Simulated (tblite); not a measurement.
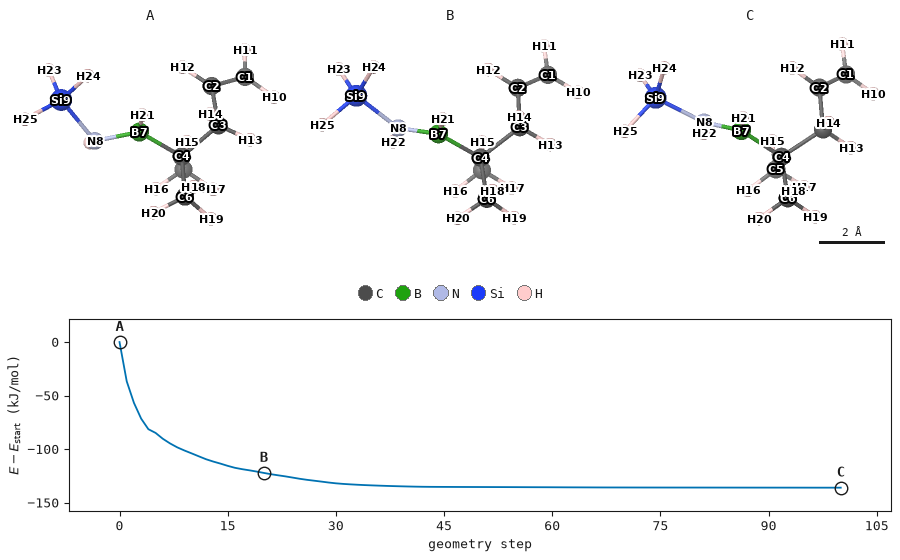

Frames of a relaxation of C6H16BNSi, marked on the history of the run. A ball-and-stick model, seen at a tilt.

Theory: tblite, GFN2-xTB geometry optimisation, gas phase. 

What happens along the run?

Answer. The largest move after the best rigid fit is that of H24, 0.77 Å. Largest moves by element: H 0.77 Å, N 0.65 Å, B 0.33 Å, Si 0.29 Å, C 0.26 Å. Among the contacts that change: B7–N8 1.488 → 1.394 Å, N8–Si9 1.804 → 1.743 Å, C4–C5 1.480 → 1.533 Å, C6–H19 1.129 → 1.090 Å. Bond angles that change, for instance: B7–N8–Si9 106.0° → 130.8°, C1–C2–C3 114.2° → 124.9°, C3–C2–H12 122.2° → 114.6°. Among other motions, groups turn about C4–B7 by about 20°. Over 100 geometry steps the energy falls by 136.0 kJ/mol. From step 0 to 20: H24 moves most (0.51 Å), energy −122.2 kJ/mol. From step 20 to 100: H22 moves most (0.44 Å), energy −13.8 kJ/mol.

```json
{"step": "0", "E − E(0), kJ/mol": "0.00"}
{"step": "1", "E − E(0), kJ/mol": "-36.67"}
{"step": "2", "E − E(0), kJ/mol": "-56.78"}
{"step": "3", "E − E(0), kJ/mol": "-71.51"}
{"step": "4", "E − E(0), kJ/mol": "-81.36"}
{"step": "5", "E − E(0), kJ/mol": "-84.83"}
{"step": "6", "E − E(0), kJ/mol": "-90.27"}
{"step": "7", "E − E(0), kJ/mol": "-94.63"}
{"step": "8", "E − E(0), kJ/mol": "-98.30"}
{"step": "9", "E − E(0), kJ/mol": "-101.25"}
{"step": "10", "E − E(0), kJ/mol": "-103.94"}
{"step": "15", "E − E(0), kJ/mol": "-115.58"}
{"step": "19", "E − E(0), kJ/mol": "-120.90"}
{"step": "24", "E − E(0), kJ/mol": "-126.53"}
{"step": "29", "E − E(0), kJ/mol": "-131.15"}
{"step": "34", "E − E(0), kJ/mol": "-133.55"}
{"step": "38", "E − E(0), kJ/mol": "-134.50"}
{"step": "43", "E − E(0), kJ/mol": "-135.17"}
{"step": "48", "E − E(0), kJ/mol": "-135.32"}
{"step": "53", "E − E(0), kJ/mol": "-135.41"}
{"step": "57", "E − E(0), kJ/mol": "-135.51"}
{"step": "62", "E − E(0), kJ/mol": "-135.64"}
{"step": "67", "E − E(0), kJ/mol": "-135.75"}
{"step": "72", "E − E(0), kJ/mol": "-135.80"}
{"step": "76", "E − E(0), kJ/mol": "-135.83"}
{"step": "81", "E − E(0), kJ/mol": "-135.85"}
{"step": "86", "E − E(0), kJ/mol": "-135.88"}
{"step": "91", "E − E(0), kJ/mol": "-135.90"}
{"step": "95", "E − E(0), kJ/mol": "-135.93"}
{"step": "100", "E − E(0), kJ/mol": "-135.95"}
```

Timing: the GFN2-xTB geometry optimisation behind this (25 atoms in its input) took 1.7 s of wall time on one thread of Arm Neoverse N1, with a peak memory of 0.18 GiB. The host was shared with other jobs.
